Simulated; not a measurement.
# HfSeS: electron bands

A single layer of HfSeS with a hexagonal cell, 3.0 Å from its lowest to its highest nuclei, with a = 3.718 Å in the plane. These bands were taken from a PBE calculation by the program (a plane-wave cutoff of 420 eV and 6 × 6 × 1 k-points). Dots are the computed points. Zero is the top of the valence band.

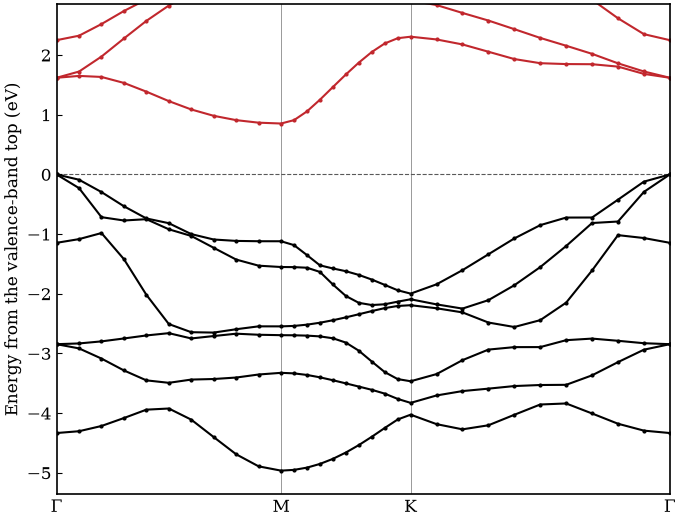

Along this path the valence-band top lies at Γ and the conduction-band bottom at M. That makes an indirect gap of 0.85 eV. Vertical transitions start at 1.62 eV, at Γ. The top valence bands (6 of them) reach down to −5.0 eV. Spin–orbit coupling is left out.

| point | highest filled (eV) | lowest empty (eV) | difference (eV) |
| --- | --- | --- | --- |
| Γ | 0.00 | 1.62 | 1.62 |
| M | −1.12 | 0.85 | 1.97 |
| K | −2.00 | 2.31 | 4.31 |

The run (SCF and bands, PBE, HfSeS, 3 atoms, k-mesh 6×6×1, cutoff 420 eV) took 5 s on 4 threads of Arm Neoverse V2, shared host.
